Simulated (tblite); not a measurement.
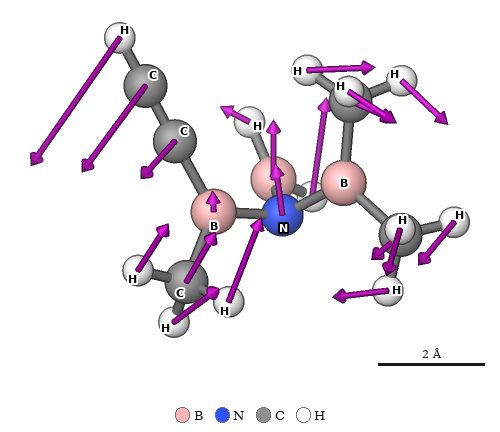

A relaxation of C5H12B3N. The starting structure is drawn; purple arrows show the displacements, at their true length. The two geometries are superimposed by the best rigid fit.

Style: ball-and-stick. Shown at a tilt.

Computed with GFN2-xTB geometry optimisation, gas phase (tblite). 

**Which element moves most?**

Hydrogen: up to 3.62 Å, against 2.52 Å for carbon.

**What did the optimiser do to the structure, and how much energy did it gain?**

Over 221 geometry steps the energy falls by 1.900 eV. The largest move after the best rigid fit is that of an H atom, 3.62 Å. By element the largest moves are H 3.62 Å, C 2.52 Å, B 1.25 Å, N 1.04 Å. Near-neighbour distances that change, for instance: B–N 1.537 → 1.417 Å, B–N 1.530 → 1.460 Å, B–C 1.551 → 1.517 Å, C–H 1.115 → 1.089 Å. Bond angles that change, for instance: B–N–B 111.3° → 122.5°, B–N–B 110.4° → 120.5°, B–N–B 111.5° → 117.1°. Among other motions, groups turn about B–C by about 35°.

Time and hardware: the GFN2-xTB geometry optimisation behind this (21 atoms in its input) took 6.2 s (wall time) on one thread of Intel Xeon at 2.5 GHz, with a peak memory of 0.18 GiB. The host was shared, so the time is rough.
